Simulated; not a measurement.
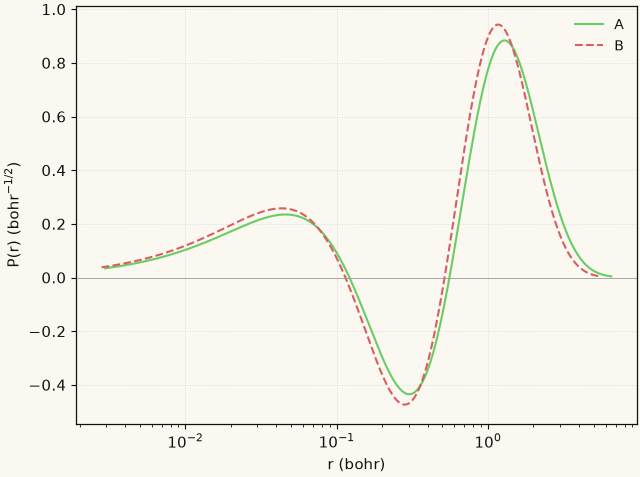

Two nuclei with the same 17 electrons, [Ne] 3s2 3p5 (high spin), were computed: Ar⁺; Cl. Computed with the in-house radial solver: non-relativistic Kohn-Sham, PBE, spin-polarised, spherical densities, point nucleus.

The plot shows P(r) = r R(r) of the 3s down orbital in both runs.

Assign A and B.

Answer. A is Cl (⟨r⟩ = 1.55 bohr, eigenvalue −20.0 eV); B is Ar⁺ (⟨r⟩ = 1.38 bohr, eigenvalue −35.8 eV). The larger nuclear charge pulls the orbital in.

Two timed runs behind this needed 0.14 s of wall time each, on one thread (processor not recorded).
